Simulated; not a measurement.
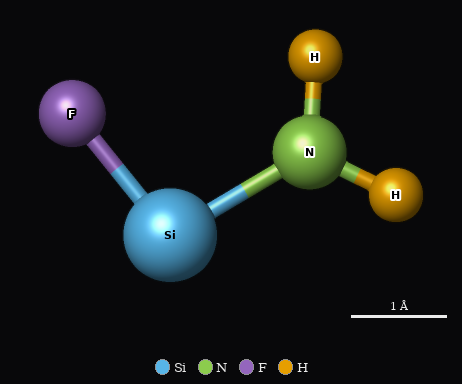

The input geometry (ball-and-stick view, seen on its broad side).

# SiNH$_{2}$F: single-point calculation

- system: SiNH$_{2}$F
- method: B2PLYP/def2-SVP, RKS

The geometry was optimised with PBE0/def2-SVP.

### Input
```yaml
crystal:
  periodic: [false, false, false]
  atoms:
    - {symbol: Si, position_ang: [0.972096, -0.163833, -0.763670]}
    - {symbol: N, position_ang: [0.836958, -0.918639, 0.768674]}
    - {symbol: F, position_ang: [-0.402418, -0.773982, -1.434278]}
    - {symbol: H, position_ang: [1.520809, -0.790167, 1.507350]}
    - {symbol: H, position_ang: [0.075054, -1.535679, 1.041024]}
basis:
  gaussian:
    orbitals: def2-SVP
magnetization:
  spin_polarized: false
correlation:
  frozen_orbitals: {F: 1, H: 0, "N": 1, Si: 5}
hamiltonian:
  xc: {name: B2PLYP}
```

Run on 1 thread of Arm Neoverse V1, 24 GiB of memory available, shared host.

Launch command:
```bash
dft run run.yaml --threads 1 --pin off --max-ram 3480MiB --events-out events.jsonl --progress --plain --runs-dir runs
```

### Output
```
Functional definition: B2PLYP
  name "B2PLYP"
  parameter a = 0.53
  parameter c = 0.27
  exchange = (1 - a)*b88_x + a*exact_x
  correlation = (1 - c)*lyp_c + c*(mp2_os + mp2_ss)
543 factors; integrals over basis functions are off by at most 1.2e-3 eV
mean field evaluation 1: about -12097.3908 eV, gradient 4.9e1 eV
mean field evaluation 2: about -12097.3922 eV, gradient 4.9e1 eV
mean field evaluation 4: about -12101.9017 eV, gradient 2.8e0 eV
mean field evaluation 8: about -12101.9229 eV, gradient 3.3e-1 eV
mean field evaluation 16: about -12101.9232 eV, gradient 1.2e-5 eV
mean field -12101.92316923 eV, -444.7374734912 hartree, gradient 1.8e-6 eV, S^2 0.000000; 0 other end points of the search recorded, 0 dependent functions left out
7 core orbitals not correlated: weight in the atoms' cores, before any rotation towards them, 1.000 or more for the frozen orbitals, at most 0.000 for the correlated occupied ones
reference -12101.92329085 eV, -444.7374779604 hartree; 9, 9 occupied and 40, 40 virtual orbitals, 543 factors
second order -14.52216841 eV of doubles, -0.00000000 eV of singles
Total energy: -12105.84427632 eV, -444.8815715187 hartree
```

### Results in brief

```tsv
quantity	value
outcome	converged
total energy	−444.881572 hartree
SCF energy	−444.737478 hartree
basis functions	56
SCF solution under orbital rotations	stable
wall time	1.5 s
peak memory	0.094 GiB
```
